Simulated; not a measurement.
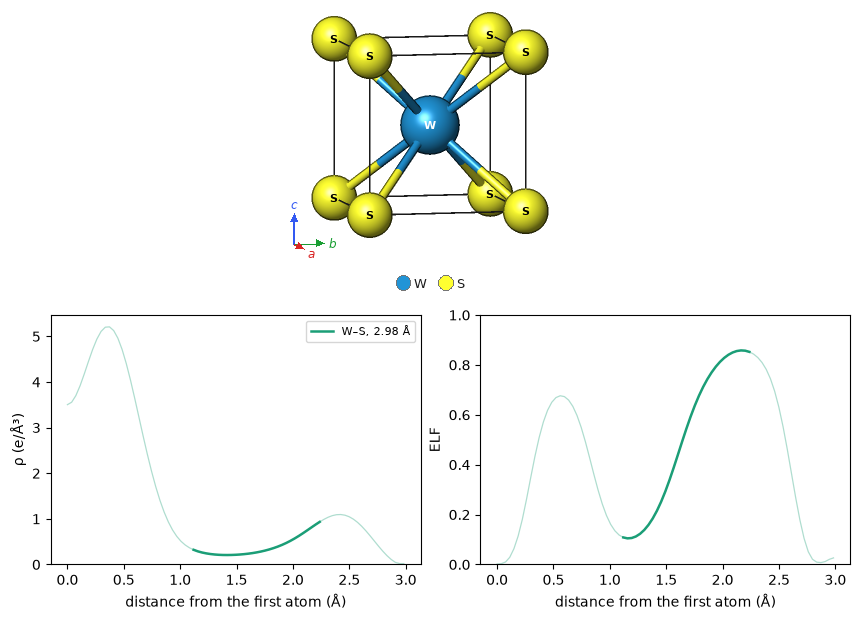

The picture shows: WS. Valence pseudo-density and electron localisation function along straight lines between neighbouring atoms. Thin, pale parts lie inside the atomic spheres. The structure is drawn too.

Space group Pm-3m; a cell that goes back to a database of computed crystals (as listed there, or changed since), not necessarily the ambient phase; a generated structure, not necessarily the stable one; computed pressure about −42 GPa in this cell.

Theory: Kohn-Sham DFT of a periodic cell, HSEsol, built-in PAW.

Core electrons are frozen (PAW), and the valence fields are smoothed inside the atomic spheres.

The calculation's input:

```
crystal:
  lattice:
    - [3.44484848, 0.0, 0.0]
    - [0.0, 3.44484848, 0.0]
    - [0.0, 0.0, 3.44484848]
  atoms:
    - { symbol: W, position: [0.5, 0.5, 0.5] }
    - { symbol: S, position: [0.0, 0.0, 0.0] }
hamiltonian:
  xc:
    exchange: hjs_pbesol
    correlation: pbesol
    exx: { coeff: 0.25, omega: 0.207 }
  pseudopotentials: { kind: paw }
kpoints:
  mp_grid: { grid: [4, 4, 4] }
  band_path:
    path:
      - [[0.0, 0.0, 0.0], [0.0, 0.5, 0.0], [0.5, 0.5, 0.0], [0.0, 0.0, 0.0], [0.5, 0.5, 0.5], [0.0, 0.5, 0.0]]
      - [[0.5, 0.5, 0.0], [0.5, 0.5, 0.5]]
    npoints: 4
scf:
  occupations: { method: fermi_dirac, width: 0.05 }
  n_extra_bands: 6
output:
  forces: true
  stress: true
  eigenvalues: true
  fatbands: false
  write_density: true
  write_potential: true
  elf: true
  volumetric_format: npy
```

Below, planes, directions and counts refer to the conventional cell (a = 3.44 Å, b = 3.44 Å, c = 3.44 Å, α = 90.00°, β = 90.00°, γ = 90.00°).

What can be read from the curves?

Answer. W–S (2.98 Å): ρ at the midpoint is about 0.21 e/Å³; the ELF peaks at about 0.85 in the valence shell of S, 0.8 Å from its nucleus, and is about 0.30 at the midpoint.

The HSEsol band structure behind this (2 atoms in its input) took 23 s on one NVIDIA H100 GPU, with 2 threads of AMD EPYC 7R13 (Zen 3). The host was shared, and the program was a development build.
